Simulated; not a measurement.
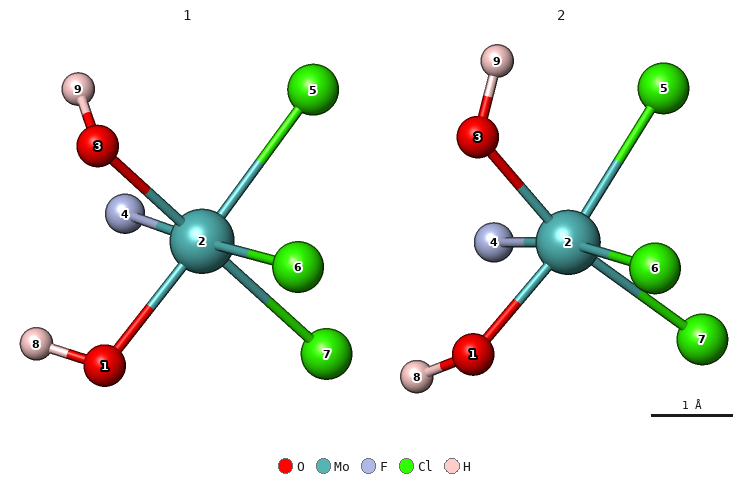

Two geometries of MoH2O2Cl3F (coarse preliminary run), drawn at one scale. One is the start of a relaxation, the other its converged end. Style: ball-and-stick. Shown face on.

Level of theory: RKS PBE-D4/def2-SVP. (force threshold 0.03 eV/Å; at most 200 steps)

Which geometry has the lower energy?

Answer. Structure 2 is the relaxed one. The start comes from a force field. The energy falls by 24.6 kcal/mol in 14 geometry steps. The largest force component goes from 4.2 to 0.011 eV/Å. The atom that moves furthest after the best rigid fit is H9 (0.81 Å). Largest moves by element: H 0.81 Å, F 0.38 Å, Cl 0.36 Å, O 0.24 Å, Mo 0.11 Å. Some distances before and after: O1–Mo2 2.008 → 1.872 Å, Mo2–O3 2.009 → 1.879 Å, Mo2–F4 1.995 → 1.889 Å, Mo2–Cl6 2.393 → 2.300 Å. Bond angles that change, for instance: Mo2–O3–H9 102.3° → 120.1°, Mo2–O1–H8 105.8° → 121.9°, O3–Mo2–Cl7 179.5° → 167.2°.

The run behind this (9 atoms in its input) took 33 s (wall time) on 4 threads of Arm Neoverse V2. The command was `dft run in.yaml --threads 4 --pin off --events-out ev --progress --plain --max-ram 11315MiB`. The host was shared, so the time is rough. The program was a development build.
